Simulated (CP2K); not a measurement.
**Si2H5Cl (SMILES [SiH3][SiH2]Cl): BLYP-D3(BJ)/DZVP-MOLOPT-SR-GTH (core potential)**

Aim: the energy change on altering one bond length of Si2H5Cl at BLYP-D3(BJ)/DZVP-MOLOPT-SR-GTH (core potential), from 2 runs. 

The results are computed with CP2K 2026.2.

1 further run of the same task is left out (set aside as unsound or not needed). Runs told in other sessions of the task aren't counted.

## Step 1: The structure to begin with

The species is Si2H5Cl (8 atoms), meant as a singlet with charge 0. As SMILES, `[SiH3][SiH2]Cl`. Geometry: relaxed at PBE0-D4/def2-TZVP.

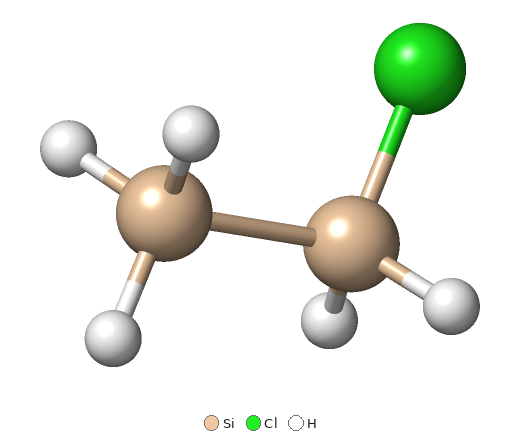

Viewed from a chosen angle; silicon light orange, chlorine green, hydrogen white.

## Step 2: A single-point energy at BLYP-D3(BJ)/DZVP-MOLOPT-SR-GTH (core potential)

molecule.xyz reads:

```xyz
8

Si    -0.706500     0.881800    -0.390300
Si     0.573400    -0.938800     0.325900
Cl     2.431600    -0.252900     0.908000
H     -2.053000     0.410100    -0.813000
H     -0.034300     1.540700    -1.540000
H     -0.854500     1.855700     0.722100
H     -0.041800    -1.622800     1.491400
H      0.777200    -1.930900    -0.759900
```

molecule.inp reads:

```
&GLOBAL
    PROJECT_NAME molecule
    RUN_TYPE ENERGY
    PRINT_LEVEL MEDIUM
&END

&FORCE_EVAL
    METHOD QUICKSTEP
    &DFT
        BASIS_SET_FILE_NAME BASIS_MOLOPT
        POTENTIAL_FILE_NAME GTH_POTENTIALS
        CHARGE 0
        MULTIPLICITY 1
        &QS
            METHOD GPW
            EPS_DEFAULT 1.0E-10
        &END
        &MGRID
            CUTOFF 400
            REL_CUTOFF 50
            NGRIDS 4
        &END
        &POISSON
            PERIODIC NONE
            POISSON_SOLVER MULTIPOLE
        &END
        &SCF
            SCF_GUESS ATOMIC
            EPS_SCF 1.0E-06
            MAX_SCF 100
            ADDED_MOS 3
            &DIAGONALIZATION
                ALGORITHM STANDARD
            &END
            &MIXING
                METHOD BROYDEN_MIXING
                ALPHA 0.3
                NBUFFER 8
            &END
        &END
        &XC
            &XC_FUNCTIONAL BLYP
            &END
            &VDW_POTENTIAL
                POTENTIAL_TYPE PAIR_POTENTIAL
                &PAIR_POTENTIAL
                    TYPE DFTD3(BJ)
                    PARAMETER_FILE_NAME dftd3.dat
                    REFERENCE_FUNCTIONAL BLYP
                    R_CUTOFF 15
                &END
            &END
        &END
        &PRINT
            &MOMENTS
                PERIODIC F
                REFERENCE COM
                MAX_MOMENT 1
            &END
            &MO ON
                ENERGIES T
                OCCUPATION_NUMBERS T
                NDIGITS 6
                &EACH
                    QS_SCF 0
                &END
                ADD_LAST NUMERIC
            &END
            &HIRSHFELD OFF
            &END
        &END
    &END
    &SUBSYS
        &CELL
            ABC [angstrom] 11.5 10.8 10
            PERIODIC NONE
        &END
        &TOPOLOGY
            COORD_FILE_NAME molecule.xyz
            COORD_FILE_FORMAT XYZ
            &CENTER_COORDINATES
            &END
        &END
        &KIND Si
            BASIS_SET DZVP-MOLOPT-SR-GTH-q4
            POTENTIAL GTH-BLYP-q4
        &END
        &KIND Cl
            BASIS_SET DZVP-MOLOPT-SR-GTH-q7
            POTENTIAL GTH-BLYP-q7
        &END
        &KIND H
            BASIS_SET DZVP-MOLOPT-SR-GTH-q1
            POTENTIAL GTH-BLYP-q1
        &END
    &END
&END
```

Launch:

```console
$ OMP_NUM_THREADS=1 cp2k.psmp -i molecule.inp > molecule.out 2>&1
```

What it wrote, cut to the lines that bear on the results:

```text
CP2K| version string:                                       CP2K version 2026.2
[...]
 GLOBAL| Method name                                                        CP2K
[...]
 GLOBAL| Run type                                                         ENERGY
[...]
 DFT| Spin restricted Kohn-Sham (RKS) calculation                            RKS
 DFT| Multiplicity                                                             1
[...]
 DFT| Charge                                                                   0
[...]
 FUNCTIONAL| BECKE88:
 FUNCTIONAL| LYP:
[...]
 QS| Method:                                                                 GPW
[...]
 QS| Density cutoff [a.u.]:                                                200.0
[...]
 QS| Relative density cutoff [a.u.]:                                        25.0
[...]
                             - Atoms:                                          8
[...]
                             - Spherical basis functions:                     64
[...]
 Number of electrons:                                                         20
[...]
     1 NoMix/Diag. 0.30E+00    1.8     1.17121624       -25.0078351949 -2.50E+01
[...]
    17 Broy./Diag. 0.30E+00    2.4     0.00000069       -25.7171747103  1.47E-05
  *** SCF run converged in    17 steps ***
[...]
  Overlap energy of the core charge distribution:               0.00000004524423
  Self energy of the core charge distribution:                -61.28212244799494
  Core Hamiltonian energy:                                     14.63342153852790
  Hartree energy:                                              27.93154843555725
  Exchange-correlation energy:                                 -6.98480601968653
  Dispersion energy:                                           -0.01521626196132
  Total energy:                                               -25.71717471031340
[...]
                     Mulliken Population Analysis
 #  Atom  Element  Kind  Atomic population                           Net charge
       1     Si       1          4.104467                             -0.104467
       2     Si       1          3.922821                              0.077179
       3     Cl       2          7.169231                             -0.169231
       4     H        3          0.962051                              0.037949
       5     H        3          0.959550                              0.040450
       6     H        3          0.959833                              0.040167
       7     H        3          0.961072                              0.038928
       8     H        3          0.960976                              0.039024
 # Total charge                             20.000000                 -0.000000
[...]
  Dipole moment [Debye]
    X= -0.1246825E+01 Y= -0.1713395E+00 Z= -0.4351869E+00  Total=      1.3316595
 ENERGY| Total FORCE_EVAL ( QS ) energy [hartree]            -25.717174710313401
[...]
```

It took 42 s on 1 thread of AMD EPYC 7B13 (Zen 3), shared host; peak memory 1.8 GiB.

## Step 3: The distorted shape, same level

job.inp reads:

```
&GLOBAL
    PROJECT job
    RUN_TYPE ENERGY
    PRINT_LEVEL MEDIUM
&END

&FORCE_EVAL
    METHOD Quickstep
    &DFT
        BASIS_SET_FILE_NAME BASIS_MOLOPT
        POTENTIAL_FILE_NAME GTH_POTENTIALS
        CHARGE 0
        MULTIPLICITY 1
        &QS
            METHOD GPW
            EPS_DEFAULT 1.0E-10
        &END
        &MGRID
            CUTOFF 400
            REL_CUTOFF 50
            NGRIDS 4
        &END
        &POISSON
            PERIODIC NONE
            POISSON_SOLVER MULTIPOLE
        &END
        &SCF
            SCF_GUESS ATOMIC
            EPS_SCF 1.0E-06
            MAX_SCF 100
            ADDED_MOS 3
            &DIAGONALIZATION
                ALGORITHM STANDARD
            &END
            &MIXING
                METHOD BROYDEN_MIXING
                ALPHA 0.3
                NBUFFER 4
            &END
        &END
        &XC
            &XC_FUNCTIONAL BLYP
            &END
            &VDW_POTENTIAL
                POTENTIAL_TYPE PAIR_POTENTIAL
                &PAIR_POTENTIAL
                    TYPE DFTD3(BJ)
                    PARAMETER_FILE_NAME dftd3.dat
                    REFERENCE_FUNCTIONAL BLYP
                    R_CUTOFF 15
                &END
            &END
        &END
        &PRINT
            &MOMENTS
                PERIODIC F
                REFERENCE COM
                MAX_MOMENT 1
            &END
            &MO ON
                ENERGIES T
                OCCUPATION_NUMBERS T
                NDIGITS 6
                &EACH
                    QS_SCF 0
                &END
                ADD_LAST NUMERIC
            &END
            &HIRSHFELD OFF
            &END
        &END
    &END
    &SUBSYS
        &CELL
            ABC [angstrom] 11.5 10.8 10.2
            PERIODIC NONE
        &END
        &COORD
            Si    -0.614201     0.984421    -0.565162
            Si     0.665699    -0.836179     0.151038
            Cl     2.523899    -0.150279     0.733138
            H     -1.960701     0.512721    -0.987862
            H      0.057999     1.643321    -1.714862
            H     -0.762201     1.958321     0.547238
            H     -0.041800    -1.622800     1.491400
            H      0.869499    -1.828279    -0.934762
        &END
        &TOPOLOGY
            &CENTER_COORDINATES
            &END
        &END
        &KIND Si
            BASIS_SET DZVP-MOLOPT-SR-GTH-q4
            POTENTIAL GTH-BLYP-q4
        &END
        &KIND Cl
            BASIS_SET DZVP-MOLOPT-SR-GTH-q7
            POTENTIAL GTH-BLYP-q7
        &END
        &KIND H
            BASIS_SET DZVP-MOLOPT-SR-GTH-q1
            POTENTIAL GTH-BLYP-q1
        &END
    &END
&END
```

Launch:

```console
$ OMP_NUM_THREADS=1 cp2k.psmp job.inp > job.out
```

What it wrote, cut to the lines that bear on the results:

```text
CP2K| version string:                                       CP2K version 2026.2
[...]
 GLOBAL| Method name                                                        CP2K
[...]
 GLOBAL| Run type                                                         ENERGY
[...]
 DFT| Spin restricted Kohn-Sham (RKS) calculation                            RKS
 DFT| Multiplicity                                                             1
[...]
 DFT| Charge                                                                   0
[...]
 FUNCTIONAL| BECKE88:
 FUNCTIONAL| LYP:
[...]
 QS| Method:                                                                 GPW
[...]
 QS| Density cutoff [a.u.]:                                                200.0
[...]
 QS| Relative density cutoff [a.u.]:                                        25.0
[...]
                             - Atoms:                                          8
[...]
                             - Spherical basis functions:                     64
[...]
 Number of electrons:                                                         20
[...]
     1 NoMix/Diag. 0.30E+00    1.8     1.17340343       -24.9868311871 -2.50E+01
[...]
    19 Broy./Diag. 0.30E+00    2.7     0.00000055       -25.7039536601 -1.81E-06
  *** SCF run converged in    19 steps ***
[...]
  Overlap energy of the core charge distribution:               0.00000003612564
  Self energy of the core charge distribution:                -61.28212244799494
  Core Hamiltonian energy:                                     14.54078732730135
  Hartree energy:                                              27.99791740766341
  Exchange-correlation energy:                                 -6.94519471943497
  Dispersion energy:                                           -0.01534126375944
  Total energy:                                               -25.70395366009896
[...]
  Dipole moment [Debye]
    X= -0.1199786E+01 Y= -0.6490174E-01 Z= -0.5223688E+00  Total=      1.3101790
 ENERGY| Total FORCE_EVAL ( QS ) energy [hartree]            -25.703953660098961
[...]
```

Run time: 48 s. Hardware: 1 thread of AMD EPYC 7B13 (Zen 3), shared host; peak memory 1.5 GiB.

## Step 4: What came out

At BLYP-D3(BJ)/DZVP-MOLOPT-SR-GTH (core potential):

```
                                                          quantity          value
                                         first shape: total energy   -25.71717 Eh
                                        first shape: dipole moment         1.33 D
                                          first shape: HOMO energy       -6.78 eV
                                          first shape: LUMO energy       -1.05 eV
                                        first shape: HOMO–LUMO gap        5.72 eV
                                    first shape: dispersion energy  -39.95 kJ/mol
                                     distorted shape: total energy   -25.70395 Eh
                                    distorted shape: dipole moment         1.31 D
                                      distorted shape: HOMO energy       -6.76 eV
                                      distorted shape: LUMO energy       -1.06 eV
                                    distorted shape: HOMO–LUMO gap        5.70 eV
                                distorted shape: dispersion energy  -40.28 kJ/mol
energy change with the Si2–H7 bond stretched from 1.485 to 1.708 Å       0.360 eV
```

What this shows: With the Si2–H7 bond stretched from 1.485 to 1.708 Å the energy rises by 0.36 eV (8.3 kcal/mol). The first shape isn't relaxed at this level, so the change isn't measured from a minimum.
